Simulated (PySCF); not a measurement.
# Run report: C$_{2}$H$_{6}$SZn, geometry relaxation

System: C$_{2}$H$_{6}$SZn, SMILES C[CH2][Zn][SH].
Method: PBE0-D3(BJ)/def2-SVPD geometry optimisation, gas phase (PySCF 2.14.0).

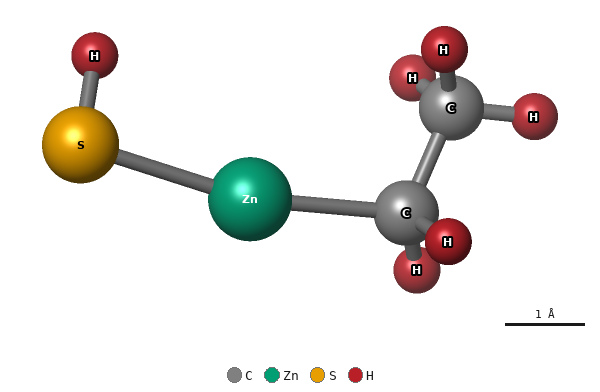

**Figure 1.** The starting structure (ball-and-stick view, seen at a tilt). Sticks mark near contacts. Bond lengths as drawn: C–C 1.52 Å, C–H 1.09 Å, C–Zn 2.05 Å, H–S 1.32 Å and S–Zn 2.31 Å.

**Summary**

```csv
quantity,value
outcome,converged
total energy,−2256.542013 hartree
dipole moment,2.09 D
point group,C1
hardware,"1 CPU thread, shared host"
wall time,79 s
peak memory,0.66 GiB
```

**The input**
```
{"job": {"xc": "PBE0", "basis": "def2-SVPD", "d3": "d3bj", "grid": 2, "kind": "geom"}, "charge": 0, "multiplicity": 1}
C      0.771715     0.424557     1.085621
C     -0.572626    -0.259541     0.865868
Zn    -0.967157    -0.459635    -1.137536
S     -0.969819    -0.429637    -3.448113
H      1.588963    -0.151773     0.654760
H      0.963935     0.524246     2.155346
H      0.787608     1.423386     0.652519
H     -0.567153    -1.238305     1.340019
H     -1.360988     0.324459     1.335492
H      0.325521    -0.157758    -3.503977
```

The first line tells a small driver script what to run in PySCF; the rest is the geometry in Å.

Command:
```bash
OMP_NUM_THREADS=1 python <driver script> task.json out
```

**Output**
```
step   0  E = -2256.53531939  max force = 0.024943
step   1  E = -2256.54147719  max force = 0.006244
step   2  E = -2256.54187209  max force = 0.002415
step   3  E = -2256.54194618  max force = 0.000666
step   4  E = -2256.54198455  max force = 0.000712
step   5  E = -2256.54200320  max force = 0.000836
step   6  E = -2256.54201116  max force = 0.000486
step   7  E = -2256.54201312  max force = 0.000128
optimisation converged
```

**Trajectory as extended XYZ (Å, eV, eV/Å), 8 frames, from step=0 to step=7**
```
10
Properties=species:S:1:pos:R:3:forces:R:3 step=0 energy=-61403.45364
C     0.7717    0.4246    1.0856   -0.4373  -0.2193  -0.0699
C    -0.5726   -0.2595    0.8659    0.0806   0.0357  -1.2826
Zn   -0.9672   -0.4596   -1.1375    0.3798   0.2071   0.1111
S    -0.9698   -0.4296   -3.4481   -0.9127  -0.2324   0.9744
H     1.5890   -0.1518    0.6548    0.3400  -0.1001  -0.1336
H     0.9639    0.5242    2.1553    0.1800   0.0892   0.3361
H     0.7876    1.4234    0.6525    0.1189   0.3330  -0.1390
H    -0.5672   -1.2383    1.3400   -0.1236  -0.4420   0.0947
H    -1.3610    0.3245    1.3355   -0.4276   0.1620   0.0953
H     0.3255   -0.1578   -3.5040    0.8019   0.1669   0.0134
10
Properties=species:S:1:pos:R:3:forces:R:3 step=1 energy=-61403.62121
C     0.7802    0.4331    1.1125   -0.1324  -0.0693   0.0848
C    -0.5530   -0.2473    0.7974    0.1286   0.0870  -0.3211
Zn   -0.8503   -0.3820   -1.1428   -0.0536  -0.0469   0.0298
S    -1.0678   -0.4946   -3.3570    0.0627   0.0258   0.3076
H     1.6325   -0.1238    0.7003    0.0655   0.0201  -0.0220
H     0.9381    0.5065    2.1997    0.0604   0.0293   0.0324
H     0.8241    1.4545    0.7111    0.0545   0.0433  -0.0233
H    -0.5742   -1.2534    1.2418   -0.0813  -0.0484  -0.0245
H    -1.3782    0.3214    1.2511   -0.0860  -0.0361  -0.0126
H     0.2484   -0.2144   -3.5142   -0.0183  -0.0049  -0.0512
10
Properties=species:S:1:pos:R:3:forces:R:3 step=2 energy=-61403.63195
C     0.7827    0.4350    1.1175   -0.0984  -0.0511   0.0737
C    -0.5488   -0.2447    0.7830    0.1242   0.0800  -0.0639
Zn   -0.8449   -0.3827   -1.1353   -0.0197  -0.0246  -0.0655
S    -1.0734   -0.4987   -3.3293    0.0154   0.0061   0.0810
H     1.6431   -0.1157    0.7099    0.0063   0.0056  -0.0118
H     0.9385    0.5078    2.2063    0.0094   0.0045  -0.0020
H     0.8366    1.4589    0.7196    0.0076   0.0020  -0.0121
H    -0.5851   -1.2556    1.2179   -0.0155  -0.0136   0.0116
H    -1.3872    0.3147    1.2269   -0.0177  -0.0057   0.0152
H     0.2385   -0.2192   -3.5168   -0.0117  -0.0031  -0.0262
10
Properties=species:S:1:pos:R:3:forces:R:3 step=3 energy=-61403.63397
C     0.7835    0.4364    1.1297   -0.0167  -0.0091   0.0297
C    -0.5412   -0.2403    0.7751    0.0343   0.0265  -0.0069
Zn   -0.8367   -0.3825   -1.1417    0.0167  -0.0024  -0.0044
S    -1.0827   -0.5054   -3.3262   -0.0128  -0.0047  -0.0151
H     1.6493   -0.1109    0.7277   -0.0029   0.0035  -0.0012
H     0.9300    0.5058    2.2202   -0.0077  -0.0037  -0.0062
H     0.8435    1.4618    0.7353    0.0006  -0.0041  -0.0011
H    -0.5846   -1.2529    1.2073   -0.0043  -0.0022   0.0070
H    -1.3858    0.3147    1.2146   -0.0032  -0.0027   0.0060
H     0.2245   -0.2268   -3.5423   -0.0039  -0.0011  -0.0078
10
Properties=species:S:1:pos:R:3:forces:R:3 step=4 energy=-61403.63501
C     0.7853    0.4387    1.1451    0.0278   0.0144  -0.0012
C    -0.5321   -0.2353    0.7673   -0.0278  -0.0143   0.0101
Zn   -0.8241   -0.3813   -1.1507    0.0366   0.0129   0.0208
S    -1.0955   -0.5145   -3.3304   -0.0260  -0.0094  -0.0366
H     1.6576   -0.1051    0.7523   -0.0072  -0.0018   0.0040
H     0.9159    0.5022    2.2378   -0.0097  -0.0043  -0.0023
H     0.8522    1.4660    0.7565   -0.0059  -0.0041   0.0041
H    -0.5826   -1.2493    1.1970    0.0043   0.0036   0.0000
H    -1.3831    0.3156    1.2007    0.0045   0.0025  -0.0037
H     0.2064   -0.2371   -3.5758    0.0033   0.0006   0.0047
10
Properties=species:S:1:pos:R:3:forces:R:3 step=5 energy=-61403.63552
C     0.7869    0.4409    1.1575    0.0310   0.0168  -0.0109
C    -0.5251   -0.2318    0.7611   -0.0430  -0.0274   0.0132
Zn   -0.8106   -0.3791   -1.1582    0.0319   0.0153   0.0105
S    -1.1062   -0.5224   -3.3357   -0.0210  -0.0076  -0.0193
H     1.6640   -0.1011    0.7734   -0.0049  -0.0033   0.0041
H     0.9025    0.4993    2.2519   -0.0042  -0.0016   0.0007
H     0.8581    1.4697    0.7741   -0.0057  -0.0015   0.0041
H    -0.5805   -1.2466    1.1886    0.0059   0.0037  -0.0028
H    -1.3810    0.3169    1.1882    0.0046   0.0048  -0.0066
H     0.1919   -0.2459   -3.6010    0.0054   0.0009   0.0071
10
Properties=species:S:1:pos:R:3:forces:R:3 step=6 energy=-61403.63574
C     0.7874    0.4423    1.1647    0.0115   0.0070  -0.0086
C    -0.5217   -0.2303    0.7575   -0.0250  -0.0183   0.0094
Zn   -0.8000   -0.3767   -1.1630    0.0155   0.0095  -0.0014
S    -1.1120   -0.5272   -3.3392   -0.0077  -0.0031  -0.0002
H     1.6673   -0.0991    0.7865   -0.0012  -0.0017   0.0018
H     0.8937    0.4981    2.2602    0.0003   0.0006   0.0014
H     0.8606    1.4719    0.7842   -0.0022   0.0003   0.0016
H    -0.5795   -1.2456    1.1835    0.0034   0.0021  -0.0024
H    -1.3804    0.3180    1.1795    0.0021   0.0033  -0.0048
H     0.1844   -0.2515   -3.6138    0.0032   0.0003   0.0033
10
Properties=species:S:1:pos:R:3:forces:R:3 step=7 energy=-61403.63579
C     0.7869    0.4427    1.1663   -0.0014   0.0000  -0.0034
C    -0.5217   -0.2304    0.7568   -0.0066  -0.0060   0.0047
Zn   -0.7955   -0.3754   -1.1644    0.0036   0.0033  -0.0042
S    -1.1119   -0.5283   -3.3401    0.0005  -0.0003   0.0047
H     1.6674   -0.0989    0.7899    0.0008  -0.0001   0.0002
H     0.8909    0.4984    2.2620    0.0012   0.0009   0.0010
H     0.8600    1.4724    0.7861    0.0003   0.0008  -0.0001
H    -0.5798   -1.2458    1.1823    0.0006   0.0007  -0.0009
H    -1.3811    0.3183    1.1764    0.0000   0.0010  -0.0018
H     0.1845   -0.2530   -3.6155    0.0009  -0.0003  -0.0003
```

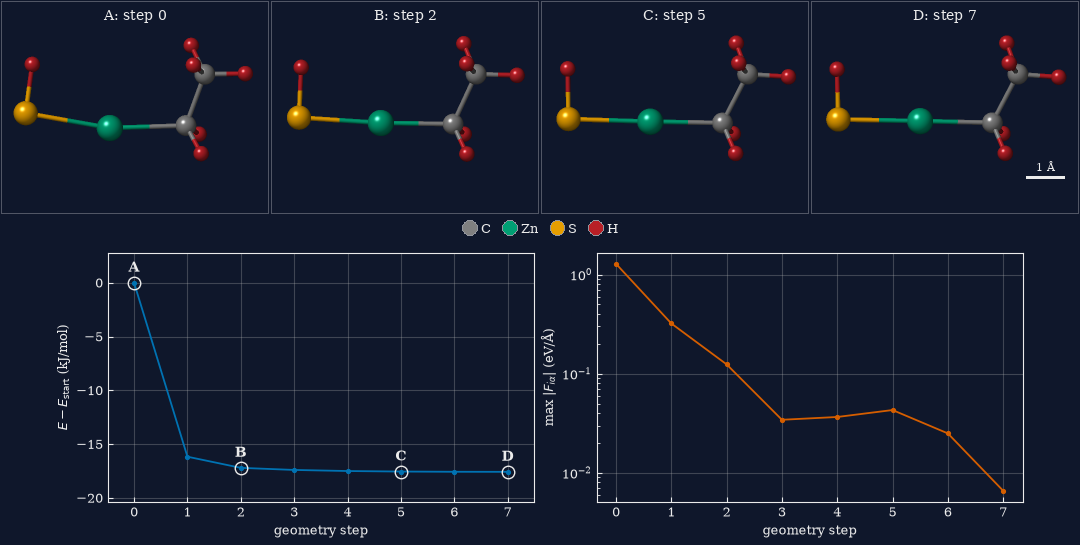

**Figure 2.** Frames of the relaxation (ball-and-stick view, seen at a tilt) above the curves, on which the letters mark them (steps are counted from 0).

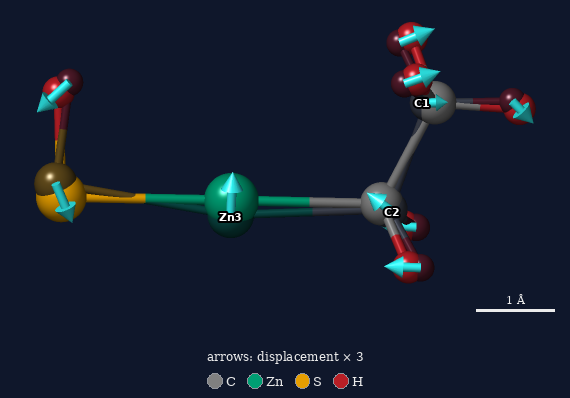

**Figure 3.** Start (faint) and end (solid) with the displacements as teal arrows, magnified 3 times (ball-and-stick view, seen at a tilt). The two geometries are laid on each other by the best rigid fit. Over 7 geometry steps the energy falls by 17.6 kJ/mol. Largest force component: 1.3 eV/Å at the start, 0.0066 eV/Å at the end. The largest moves after the best rigid fit, 0.20 Å, are those of Zn3, S4 and H10. Largest moves by element: H 0.20 Å, Zn 0.20 Å, S 0.20 Å, C 0.12 Å. Among the contacts that change: Zn3–S4 2.311 → 2.204 Å, C2–Zn3 2.052 → 1.946 Å, S4–H10 1.325 → 1.354 Å, C1–H5 1.089 → 1.100 Å. Among the angles that change: C2–Zn3–S4 167.3° → 179.7°, C1–C2–Zn3 110.7° → 114.7°, Zn3–C2–H8 109.8° → 107.8°. (Atoms are counted from 1 in the order of the input.)

Hardware used: one thread of Arm Neoverse V2. The machine was shared with other jobs.
